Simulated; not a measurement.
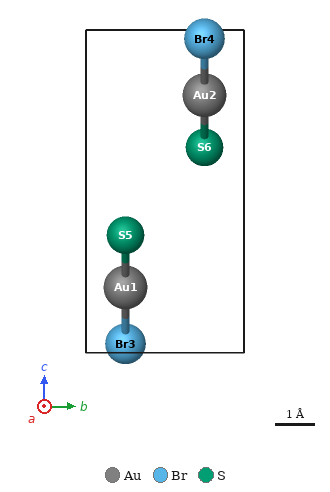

Fig. 1: The structure as given in the input (ball-and-stick view of the cell of the calculation, along the a axis; atoms are numbered from 1 in the order of the input). Near neighbours in the crystal (not all of them lie inside the picture): Au has 1 Br at 2.37 Å and 1 S at 2.26 Å; Br has 1 Au at 2.37 Å; S has 1 Au at 2.26 Å.

## Geometry relaxation of AuSBr (part 1 of 3)

AuSBr (P2₁/m, 6 atoms in the cell), computed with DFT with PBE, PAW plane waves, no spin polarisation.

The structure is a generated one, with these elements put on the sites of a known structure type; it need not be a known phase. The run did not end well. Figures and captions count atoms from 1; the log counts them from 0 in places.

## Input file
```yaml
crystal:
  lattice:
    - [6.04787, 0.0, 0.0]
    - [0.0, 4.145169, 0.0]
    - [-0.196483, 0.0, 8.462795]
  atoms:
    - { symbol: Au, position: [0.049, 0.25, 0.202] }
    - { symbol: Au, position: [0.951, 0.75, 0.798] }
    - { symbol: Br, position: [0.737, 0.25, 0.027] }
    - { symbol: Br, position: [0.263, 0.75, 0.973] }
    - { symbol: S, position: [0.351, 0.25, 0.364] }
    - { symbol: S, position: [0.649, 0.75, 0.636] }
  symmetry: { tolerance: 0.0003 }
kpoints:
  mp_grid: { grid: [4, 6, 3], shift: [0, 0, 0] }
magnetization:
  spin_polarized: false
scf:
  occupations: { method: cold, width: 0.0253 }
  lower_state_search: "off"
hamiltonian:
  pseudopotentials: { kind: paw }
  xc: pbe
basis:
  ecutwfc: 420
  fft_grid_basis: typed
relax:
  max_steps: 40
  cell: { p_target: 0.0 }
output:
  forces: true
  stress: true
  eigenvalues: true
  bader: true
  populations: true
  elf: true
  write_potential: true
  volumetric_format: npy
  dos:
    e_range: [-12, 8]
    de: 0.05
    projected: { site_lists: { Au: [Au], Br: [Br], S: [S] } }
checkpoint:
  read: saved_state
```

Run as:
```bash
dft run input.yaml --threads 2 --pin off --max-ram 3584MiB --backend cpu --events-out ev --progress --plain --runs-dir out
```

## What the program printed
```
Warning: checkpoint.read: basis.xc_grid differs: saved 1, current 2 (points along each axis for each point of the dense box; where the key is left out runs that use forces, runs that use the stress, dielectric runs by a finite field, finite-displacement phonons, runs of phonons.displacement_patterns under a GGA or a meta-GGA, phonons by method: dfpt, dielectric runs by the response, runs on support functions, runs on PAW files under a meta-GGA or a hybrid on one, runs at kind: all_electron or under a hybrid on a GGA, runs under a text's formulas of a gradient, and runs on PAW files that evaluate rPW86 or Becke's exchange or LYP's correlation can take a finer level, which can go by the root key accuracy; a number is taken as typed: the saved number, typed, holds this deck to the state's level, where the deck is accepted there); the SCF iterates at this deck's level from the saved density; a trajectory continued from that state goes on on another energy surface; basis.xc_grid: 1, typed and accepted, keeps it on the saved one
Engine: dft, aarch64-unknown-linux-gnu
Pseudopotentials: kind: paw
Pseudopotential: Au, paw, valence charge 19, recommended cutoff 420 eV (normal), Au.paw
Pseudopotential: Br, paw, valence charge 7, recommended cutoff 420 eV (normal), Br.paw
Pseudopotential: S, paw, valence charge 6, recommended cutoff 420 eV (normal), S.paw
Functional definition: PBE
  parameter kappa = 0.804
  parameter beta = 0.06672455060314922
  exchange = pbe_x(kappa = kappa, mu = beta*pi^2/3)
  correlation = pbe_c(beta = beta)
Crystal: 6 atoms, lattice volume = 212.158 Å³
Basis set: ecut = 420 eV, 4103 PW (Γ), exchange–correlation on 90×60×120 points (8 copies of the dense FFT grid, shifted against one another)
Bands: 39, of which v1, the nominal top of the filled ones, is band 32 counted from 1 (31 counted from 0)
Symmetry: 4 space group operations
Space group: P21/m (ITA 11), of the structure as read, at distance tolerance 1.8e-3 Å
k-points: 28 of 72
Non-local potential: Au, projectors of the file, l = 0: 3, l = 1: 2, l = 2: 2, l = 3: 1
Non-local potential: Br, projectors of the file, l = 0: 2, l = 1: 2, l = 2: 2
Non-local potential: S, projectors of the file, l = 0: 2, l = 1: 2, l = 2: 2
PAW form: soft (Blöchl's): semilocal exchange-correlation on the pseudo side does not see the compensation charge
PAW one-centre angular grid: Au, 590 points (default); XC on 64 Gauss nodes
PAW one-centre angular grid: Br, 110 points (default); XC on 64 Gauss nodes
PAW one-centre angular grid: S, 110 points (default); XC on 64 Gauss nodes
Initial density: read from a saved state, or passed on in memory by an earlier SCF of this step, an earlier step, the calling program or the single point that the run made first
Initial wavefunctions: pseudopotential atomic-orbital guess
Functional: x = pbe(κ = 0.804, μ = 0.2195149727645171), c = pbe(β = 0.06672455060314922)
iter 1 solved again at ethr=6.81e-6 eV; its pass at ethr=3.10e-3 eV (dr2=4.36e-3 eV) is discarded
SCF iter   1: F=—  HF=-33665.578728 eV  |F-HF|=—  |Δ(HF+E_count)|=         —  Δρ=1.38e-3  dr2=3.18e-3  ethr=6.81e-6  ⟨swp⟩=3.1  Hψ=7602  notcnv=0
preconditioner: auto → LDOS  [metal: Δε(μ)=0.009 eV  Ē_g=8.228 eV  σ=0.025 eV  W_gap=0.23  n_scr=44 (ndim 8)  ℏωp=17.7 eV  f_vac=0.181  D(μ)=17.55/eV (n_scr^D=208)  β→1.0]
SCF iter   2: F=—  HF=-33665.582165 eV  |F-HF|=—  |Δ(HF+E_count)|=   3.44e-3  S|Δr|=    0.00e0  Δρ=6.81e-4  dr2=1.49e-3  ethr=4.97e-6  ⟨swp⟩=2.0  Hψ=1960  notcnv=0
SCF iter   3: F=—  HF=-33665.582037 eV  |F-HF|=—  |Δ(HF+E_count)|=   1.28e-4  S|Δr|=    0.00e0  Δρ=4.61e-4  dr2=8.24e-4  ethr=2.33e-6  ⟨swp⟩=1.0  Hψ=1092  notcnv=0
SCF iter   4: F=—  HF=-33665.581976 eV  |F-HF|=—  |Δ(HF+E_count)|=   6.10e-5  S|Δr|=    0.00e0  Δρ=3.53e-4  dr2=5.14e-4  ethr=1.29e-6  ⟨swp⟩=1.0  Hψ=1092  notcnv=0
SCF iter   5: F=—  HF=-33665.581881 eV  |F-HF|=—  |Δ(HF+E_count)|=   9.54e-5  S|Δr|=    0.00e0  Δρ=1.36e-4  dr2=9.28e-5  ethr=8.03e-7  ⟨swp⟩=1.0  Hψ=1092  notcnv=0
SCF iter   6: F=—  HF=-33665.581912 eV  |F-HF|=—  |Δ(HF+E_count)|=   3.09e-5  S|Δr|=    0.00e0  Δρ=6.83e-5  dr2=1.90e-5  ethr=1.45e-7  ⟨swp⟩=2.0  Hψ=1322  notcnv=0
SCF iter   7: F=—  HF=-33665.581911 eV  |F-HF|=—  |Δ(HF+E_count)|=   6.32e-7  S|Δr|=    0.00e0  Δρ=2.82e-5  dr2=6.18e-6  ethr=2.98e-8  ⟨swp⟩=2.1  Hψ=1669  notcnv=0
SCF iter   8: F=—  HF=-33665.581912 eV  |F-HF|=—  |Δ(HF+E_count)|=   7.28e-7  S|Δr|=    0.00e0  Δρ=1.46e-5  dr2=1.66e-6  ethr=9.65e-9  ⟨swp⟩=1.0  Hψ=1092  notcnv=0
SCF iter   9: F=—  HF=-33665.581912 eV  |F-HF|=—  |Δ(HF+E_count)|=   1.52e-7  S|Δr|=    0.00e0  Δρ=6.68e-6  dr2=3.33e-7  ethr=2.59e-9  ⟨swp⟩=2.0  Hψ=1636  notcnv=0
SCF iter  10: F=-33665.581912 eV  HF=-33665.581912 eV  |F-HF|=3.76e-8  |Δ(HF+E_count)|=   2.36e-9  S|Δr|=    0.00e0  Δρ=2.51e-6  dr2=1.91e-8  ethr=1.56e-10  ⟨swp⟩=7.5  Hψ=7283  notcnv=0
SCF 1 converged in 10 iterations: F = -33665.581912 eV  dr2 = 1.91e-8
  greatest PAW one-centre occupation: 1.000 electrons in one spin orbital (limit 2), on the Au atom at site 1 (counted from 0), in its partial waves of l = 0
relax step   1: F+E_penalty+E_count = -33665.58191156 eV  Δ(F+E_penalty+E_count) = +0.000e0 eV  max|allowed force component| = 1.232e0 eV/Å  Δτ_max = 0.0000 Å  P = -0.567 GPa  Ω = 212.158 Å³  (10 SCF iters, dr2 threshold 1.00e-7 eV, accepted)
Crystal: 6 atoms, lattice volume = 208.752 Å³
Basis set: ecut = 420 eV, 4047 PW (Γ), exchange–correlation on 90×60×120 points (8 copies of the dense FFT grid, shifted against one another)
Initial density: handed on by an earlier stage of this run
Initial wavefunctions: those handed on with the density
iter 1 solved again at ethr=6.49e-4 eV; its pass at ethr=3.10e-3 eV (dr2=4.15e-1 eV) is discarded
SCF iter   1: F=—  HF=-33666.102406 eV  |F-HF|=—  |Δ(HF+E_count)|=         —  Δρ=1.71e-2  dr2=4.09e-1  ethr=6.49e-4  ⟨swp⟩=1.8  Hψ=5546  notcnv=0
preconditioner: auto → LDOS  [metal: Δε(μ)=0.006 eV  Ē_g=8.184 eV  σ=0.025 eV  W_gap=0.18  n_scr=40 (ndim 8)  ℏωp=17.8 eV  f_vac=0.159  D(μ)=12.31/eV (n_scr^D=118)  β→1.0]
SCF iter   2: F=—  HF=-33666.043690 eV  |F-HF|=—  |Δ(HF+E_count)|=   5.87e-2  S|Δr|=    0.00e0  Δρ=5.72e-3  dr2=1.02e-1  ethr=6.39e-4  ⟨swp⟩=2.9  Hψ=2120  notcnv=0
SCF iter   3: F=—  HF=-33666.033593 eV  |F-HF|=—  |Δ(HF+E_count)|=   1.01e-2  S|Δr|=    0.00e0  Δρ=3.42e-3  dr2=5.82e-2  ethr=1.60e-4  ⟨swp⟩=2.0  Hψ=1841  notcnv=0
SCF iter   4: F=—  HF=-33666.026509 eV  |F-HF|=—  |Δ(HF+E_count)|=   7.08e-3  S|Δr|=    0.00e0  Δρ=1.58e-3  dr2=1.85e-2  ethr=9.10e-5  ⟨swp⟩=2.0  Hψ=1269  notcnv=0
SCF iter   5: F=—  HF=-33666.024413 eV  |F-HF|=—  |Δ(HF+E_count)|=   2.10e-3  S|Δr|=    0.00e0  Δρ=4.22e-4  dr2=6.90e-4  ethr=2.90e-5  ⟨swp⟩=1.1  Hψ=1136  notcnv=0  defer=4
SCF iter   6: F=—  HF=-33666.024341 eV  |F-HF|=—  |Δ(HF+E_count)|=   7.15e-5  S|Δr|=    0.00e0  Δρ=1.67e-4  dr2=1.00e-4  ethr=1.08e-6  ⟨swp⟩=2.0  Hψ=1616  notcnv=0  defer=4
SCF iter   7: F=—  HF=-33666.024161 eV  |F-HF|=—  |Δ(HF+E_count)|=   1.80e-4  S|Δr|=    0.00e0  Δρ=1.07e-4  dr2=5.48e-5  ethr=1.56e-7  ⟨swp⟩=2.7  Hψ=1802  notcnv=0  defer=4
SCF iter   8: F=—  HF=-33666.024161 eV  |F-HF|=—  |Δ(HF+E_count)|=   7.78e-8  S|Δr|=    0.00e0  Δρ=8.51e-5  dr2=3.46e-5  ethr=8.57e-8  ⟨swp⟩=1.0  Hψ=1077  notcnv=0  defer=4
SCF iter   9: F=—  HF=-33666.024158 eV  |F-HF|=—  |Δ(HF+E_count)|=   2.86e-6  S|Δr|=    0.00e0  Δρ=4.86e-5  dr2=1.20e-5  ethr=5.41e-8  ⟨swp⟩=1.0  Hψ=1077  notcnv=0  defer=4
SCF iter  10: F=—  HF=-33666.024157 eV  |F-HF|=—  |Δ(HF+E_count)|=   1.61e-6  S|Δr|=    0.00e0  Δρ=1.81e-5  dr2=1.63e-6  ethr=1.88e-8  ⟨swp⟩=1.1  Hψ=1115  notcnv=0  defer=4
SCF iter  11: F=-33666.024157 eV  HF=-33666.024157 eV  |F-HF|=1.35e-8  |Δ(HF+E_count)|=   3.29e-8  S|Δr|=    0.00e0  Δρ=5.19e-6  dr2=6.88e-8  ethr=9.37e-10  ⟨swp⟩=12.2  Hψ=8616  notcnv=0
SCF 2 converged in 11 iterations: F = -33666.024157 eV  dr2 = 6.88e-8
relax step   2: F+E_penalty+E_count = -33666.02415650 eV  Δ(F+E_penalty+E_count) = -4.422e-1 eV  max|allowed force component| = 4.459e-1 eV/Å  Δτ_max = 0.1947 Å  P = -1.280 GPa  Ω = 208.752 Å³  energy of the carried Pulay correction = +3.457e-4 eV  (11 SCF iters, dr2 threshold 6.00e-7 eV, accepted)
[... from here on the SCF iterations and repeated set-up lines of each step are left out, up to the last step ...]
SCF 3 converged in 9 iterations: F = -33666.582688 eV  dr2 = 1.32e-7
relax step   3: F+E_penalty+E_count = -33666.58268750 eV  Δ(F+E_penalty+E_count) = -5.585e-1 eV  max|allowed force component| = 1.432e0 eV/Å  Δτ_max = 0.1963 Å  P = -1.431 GPa  Ω = 204.040 Å³  energy of the carried Pulay correction = +8.332e-4 eV  (9 SCF iters, dr2 threshold 6.00e-7 eV, accepted)
SCF 4 converged in 8 iterations: F = -33667.142631 eV  dr2 = 3.61e-7
relax step   4: F+E_penalty+E_count = -33667.14263123 eV  Δ(F+E_penalty+E_count) = -5.599e-1 eV  max|allowed force component| = 2.207e0 eV/Å  Δτ_max = 0.1938 Å  P = -1.099 GPa  Ω = 199.277 Å³  energy of the carried Pulay correction = +1.337e-3 eV  (8 SCF iters, dr2 threshold 6.00e-7 eV, accepted)
SCF 5 converged in 8 iterations: F = -33667.677143 eV  dr2 = 1.75e-7
relax step   5: F+E_penalty+E_count = -33667.67714315 eV  Δ(F+E_penalty+E_count) = -5.345e-1 eV  max|allowed force component| = 2.014e0 eV/Å  Δτ_max = 0.1945 Å  P = -0.751 GPa  Ω = 194.298 Å³  energy of the carried Pulay correction = +1.877e-3 eV  (8 SCF iters, dr2 threshold 6.00e-7 eV, accepted)
SCF 6 converged in 7 iterations: F = -33668.135817 eV  dr2 = 1.46e-7
relax step   6: F+E_penalty+E_count = -33668.13581744 eV  Δ(F+E_penalty+E_count) = -4.587e-1 eV  max|allowed force component| = 1.536e0 eV/Å  Δτ_max = 0.1965 Å  P = -0.364 GPa  Ω = 188.425 Å³  energy of the carried Pulay correction = +2.531e-3 eV  (7 SCF iters, dr2 threshold 6.00e-7 eV, accepted)
SCF 7 converged in 7 iterations: F = -33668.486082 eV  dr2 = 7.57e-8
relax step   7: F+E_penalty+E_count = -33668.48608225 eV  Δ(F+E_penalty+E_count) = -3.503e-1 eV  max|allowed force component| = 7.230e-1 eV/Å  Δτ_max = 0.1228 Å  P = -0.116 GPa  Ω = 180.524 Å³  energy of the carried Pulay correction = +3.442e-3 eV  (7 SCF iters, dr2 threshold 6.00e-7 eV, accepted)
SCF 8 converged in 8 iterations: F = -33668.623680 eV  dr2 = 1.48e-7
relax step   8: F+E_penalty+E_count = -33668.62368039 eV  Δ(F+E_penalty+E_count) = -1.376e-1 eV  max|allowed force component| = 1.853e-1 eV/Å  Δτ_max = 0.1039 Å  P = +1.272 GPa  Ω = 174.917 Å³  energy of the carried Pulay correction = +4.111e-3 eV  (8 SCF iters, dr2 threshold 6.00e-7 eV, accepted)
SCF 9 converged in 8 iterations: F = -33668.379557 eV  dr2 = 5.79e-8
relax step   9: F+E_penalty+E_count = -33668.37955667 eV  Δ(F+E_penalty+E_count) = +2.441e-1 eV  max|allowed force component| = 2.025e0 eV/Å  Δτ_max = 0.1961 Å  P = +0.947 GPa  Ω = 180.085 Å³  energy of the carried Pulay correction = +3.494e-3 eV  (8 SCF iters, dr2 threshold 6.00e-7 eV, rejected (line search))
SCF 10 converged in 12 iterations: F = -33668.685345 eV  dr2 = 2.61e-11
relax step  10: F+E_penalty+E_count = -33668.68534541 eV  Δ(F+E_penalty+E_count) = -6.167e-2 eV  max|allowed force component| = 2.029e-1 eV/Å  Δτ_max = 0.0648 Å  P = +0.094 GPa  Ω = 180.261 Å³  energy of the carried Pulay correction = +3.473e-3 eV  (12 SCF iters, accepted)
SCF 11 converged in 6 iterations: F = -33668.740656 eV  dr2 = 2.05e-7
relax step  11: F+E_penalty+E_count = -33668.74065624 eV  Δ(F+E_penalty+E_count) = -5.531e-2 eV  max|allowed force component| = 1.606e-1 eV/Å  Δτ_max = 0.0549 Å  P = +0.101 GPa  Ω = 181.935 Å³  energy of the carried Pulay correction = +3.277e-3 eV  (6 SCF iters, dr2 threshold 6.00e-7 eV, accepted)
SCF 12 converged in 6 iterations: F = -33668.798365 eV  dr2 = 4.43e-7
relax step  12: F+E_penalty+E_count = -33668.79836452 eV  Δ(F+E_penalty+E_count) = -5.771e-2 eV  max|allowed force component| = 7.176e-2 eV/Å  Δτ_max = 0.0424 Å  P = +0.086 GPa  Ω = 183.021 Å³  energy of the carried Pulay correction = +3.150e-3 eV  (6 SCF iters, dr2 threshold 6.00e-7 eV, accepted)
SCF 13 converged in 6 iterations: F = -33668.809367 eV  dr2 = 5.22e-7
relax step  13: F+E_penalty+E_count = -33668.80936719 eV  Δ(F+E_penalty+E_count) = -1.100e-2 eV  max|allowed force component| = 2.245e-1 eV/Å  Δτ_max = 0.0572 Å  P = +0.182 GPa  Ω = 184.978 Å³  energy of the carried Pulay correction = +2.924e-3 eV  (6 SCF iters, dr2 threshold 6.00e-7 eV, accepted)
SCF 14 converged in 6 iterations: F = -33668.821889 eV  dr2 = 2.21e-7
relax step  14: F+E_penalty+E_count = -33668.82188867 eV  Δ(F+E_penalty+E_count) = -1.252e-2 eV  max|allowed force component| = 1.092e-1 eV/Å  Δτ_max = 0.0315 Å  P = +0.030 GPa  Ω = 186.772 Å³  energy of the carried Pulay correction = +2.719e-3 eV  (6 SCF iters, dr2 threshold 6.00e-7 eV, accepted)
SCF 15 converged in 6 iterations: F = -33668.821818 eV  dr2 = 6.04e-8
relax step  15: F+E_penalty+E_count = -33668.82181847 eV  Δ(F+E_penalty+E_count) = +7.019e-5 eV  max|allowed force component| = 1.502e-1 eV/Å  Δτ_max = 0.0385 Å  P = +0.016 GPa  Ω = 189.125 Å³  energy of the carried Pulay correction = +2.452e-3 eV  (6 SCF iters, dr2 threshold 6.00e-7 eV, accepted)
SCF 16 converged in 5 iterations: F = -33668.824395 eV  dr2 = 3.16e-7
relax step  16: F+E_penalty+E_count = -33668.82439475 eV  Δ(F+E_penalty+E_count) = -2.576e-3 eV  max|allowed force component| = 2.204e-2 eV/Å  Δτ_max = 0.0170 Å  P = +0.006 GPa  Ω = 187.965 Å³  energy of the carried Pulay correction = +2.583e-3 eV  (5 SCF iters, dr2 threshold 6.00e-7 eV, accepted)
SCF 17 converged in 6 iterations: F = -33668.824682 eV  dr2 = 1.26e-8
relax step  17: F+E_penalty+E_count = -33668.82468217 eV  Δ(F+E_penalty+E_count) = -2.874e-4 eV  max|allowed force component| = 6.853e-3 eV/Å  Δτ_max = 0.0097 Å  P = -0.022 GPa  Ω = 187.771 Å³  energy of the carried Pulay correction = +2.605e-3 eV  (6 SCF iters, dr2 threshold 3.04e-8 eV, accepted)
SCF 18 converged in 8 iterations: F = -33668.824853 eV  dr2 = 4.59e-11
```

Run time: the run behind this (6 atoms in its input) lasted 5 min of wall time on 2 threads of Arm Neoverse V2. The host was shared, so the time is rough. The program was a development build.
